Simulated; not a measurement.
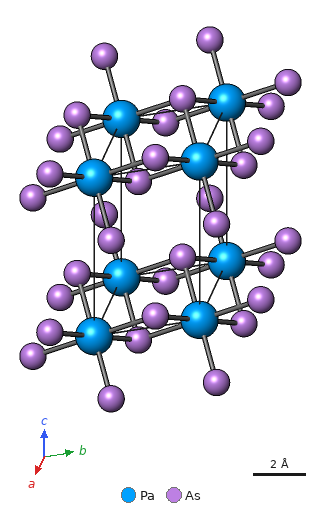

This is the input geometry for a relaxation of a crystal of PaAs2 (built on the CdI2 type). The picture is a ball-and-stick view of the cell of the calculation, seen from a free direction.

Theory: DFT PBEsol, scalar-relativistic, plane waves, PAW.

The input:
```yaml
crystal:
  lattice:
    - [4.2322322322, 1.0e-10, 0.0]
    - [-2.1161161162, 3.6652206277, 0.0]
    - [0.0, 0.0, 7.3629491495]
  atoms:
    - { symbol: Pa, position: [0.0, 0.0, 0.0], spin: 0.13 }
    - { symbol: As, position: [0.3333333333, 0.6666666667, 0.1821197905] }
    - { symbol: As, position: [0.6666666667, 0.3333333333, 0.8178802095] }
basis:
  ecutwfc: 420
  ecutrho_ratio: 4
kpoints:
  mp_grid: { grid: [8, 8, 4] }
hamiltonian:
  xc: pbesol
scf:
  occupations: { method: gaussian, width: 0.05 }
  lower_state_search: "off"
output:
  forces: true
  stress: true
  eigenvalues: true
  populations: true
magnetization:
  spin_polarized: true
relax:
  f_tol: 0.01
  max_steps: 40
  cell: { stress_tol: 0.1, fix: [volume] }
checkpoint:
  read: start.run
  write: ck
  compress: false
  write_wavefunctions: false
  write_every: 100000
```

Predict the outcome.

Answer. The largest moves relative to the cell, 0.010 Å, are those of As2 and As3. As2 goes along +c. Pa stays in place. The drawn cell changes at constant volume: a = b 4.232 → 4.213 Å (−0.5 %), c 7.363 → 7.431 Å (+0.9 %). The space group stays P-3m1 (No. 164). After 3 accepted moves (4 points after the start) the energy has fallen by 0.5 meV per atom. The largest force component goes from 0.044 to 0.0028 eV/Å. Pressure: −0.29 GPa at the start and −0.28 GPa at the end. At 1 point the geometry stayed and the basis and grid were re-selected for the new cell (energy shift of less than 0.05 meV per atom at most each time). The program noted that the starting moments weren't kept.

Step by step:

| step | E − E(0), meV/atom | largest force component, eV/Å | pressure, GPa | note |
| --- | --- | --- | --- | --- |
| 0 | 0.00 | 0.0443 | -0.29 |  |
| 1 | -0.15 | 0.0626 | -0.67 |  |
| 2 | -0.42 | 0.0102 | -0.40 |  |
| 3 | -0.48 | 0.0028 | -0.28 |  |
| 4 | -0.48 | 0.0028 | -0.28 | same geometry, new basis |

Final geometry:

```xyz
3
Lattice="4.2128 0.0000 0.0000 -2.1064 3.6484 0.0000 0.0000 0.0000 7.4310" Properties=species:S:1:pos:R:3 pbc="T T T"
Pa    4.2128    0.0000    7.4310
As    0.0000    2.4323    1.3633
As    2.1064    1.2161    6.0678
```

The end point in the same view:

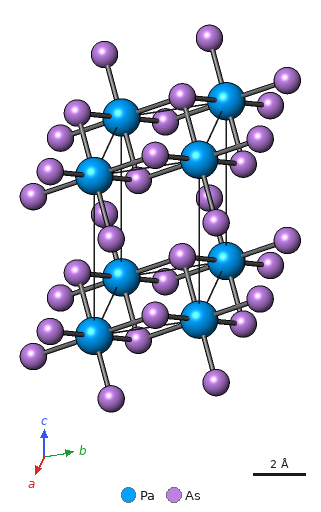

Cost: the PBEsol fixed-volume relaxation behind this (3 atoms in its input) needed 26 s on 4 threads (processor not recorded). The program was a development build.
